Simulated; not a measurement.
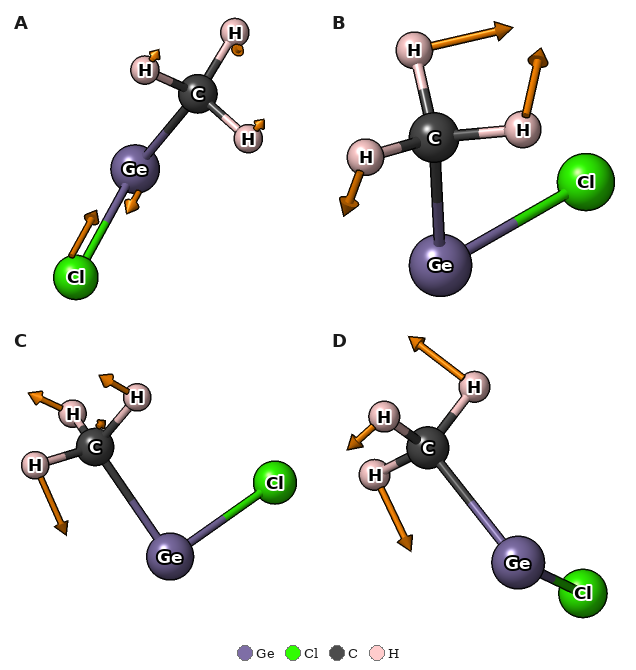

4 normal modes of one molecule or complex, as arrows. Harmonic vibrations computed with RKS PBE0-D4/def2-TZVP at a stationary point of the same level.

Question: Match the panels to the wavenumbers 387 cm⁻¹, 576 cm⁻¹, 747 cm⁻¹, 1423 cm⁻¹.

Answer: A: 387 cm⁻¹, Ge–Cl stretching
B: 1423 cm⁻¹, H–C–H bending
C: 747 cm⁻¹, Ge–C–H bending
D: 576 cm⁻¹, Ge–C–H bending

A run of the PBE0-D4/def2-TZVP vibrational analysis behind this (6 atoms in its input) took 35 s of wall time on 4 threads of Arm Neoverse V1. The host was shared with other jobs. The program was a development build.
